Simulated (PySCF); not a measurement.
# Single-point calculation of GaBH$_{3}$OF (charge +1)

- system: GaBH$_{3}$OF, charge +1, multiplicity 2
- method: B3LYP/def2-TZVP, UKS (PySCF 2.14.0)

The run did not end well. The geometry is that of the parent species in another charge or spin state. The geometry comes from this level: GFN2-xTB.

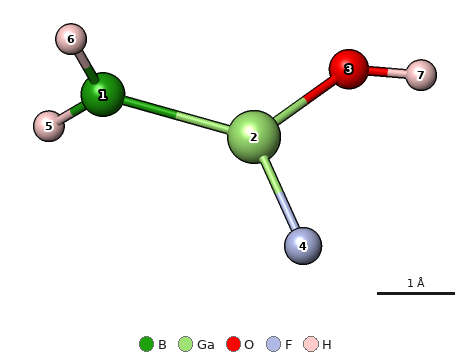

**Figure 1.** The structure (ball-and-stick view, seen at a tilt; atoms are numbered from 1 in the order of the input). Sticks mark near contacts. Bond lengths as drawn: B–Ga 2.06 Å, B–H 1.16 Å, F–Ga 1.79 Å, Ga–O 1.74 Å and H–O 0.96 Å.

### Outcome

| quantity | value |
| --- | --- |
| outcome | not converged |
| total energy | −2126.348602 hartree |
| basis functions | 159 |
| ⟨S²⟩ | 0.759 |
| hardware | 1 thread of Arm Neoverse V1, 24 GiB of memory available, shared host |
| wall time | 5.3 min |
| peak memory | 0.13 GiB |

The run did not converge. Its last values are not results. The record of the run, not the program, notes: dipole of an ion depends on the origin.

### The input (calc.py)
```python
from pyscf import gto, dft

mol = gto.M(
    atom='''
B       -0.951610       1.215850      -0.304650
Ga       0.043290      -0.550630       0.038340
O        1.721440      -0.617940       0.474790
F       -0.695340      -2.175090      -0.075060
H       -0.992550       1.663180      -1.379050
H       -1.480370       1.768910       0.572330
H        2.355140      -1.304280       0.673310
''',
    charge=1,
    max_memory=40,
    verbose=3,
    spin=1,
    basis='def2-tzvp',
)

mf = dft.UKS(mol, xc='b3lyp')
mf.conv_tol = 1e-08
mf.grids.level = 4
mf.max_cycle = 60
mf.direct_scf_tol = 1e-06
mf.kernel()

e_tot = mf.e_tot
print('E = %.10f Eh' % e_tot)
```

Launch command:
```bash
OMP_NUM_THREADS=1 python calc.py
```

### Output
```
WARN: HOMO -0.325398877921941 >= LUMO -0.325398877921941

SCF not converged.
SCF energy = -2126.348601651 after 60 cycles  <S^2> = 0.75930519  2S+1 = 2.0092836
E = -2126.3486016510 Eh
```
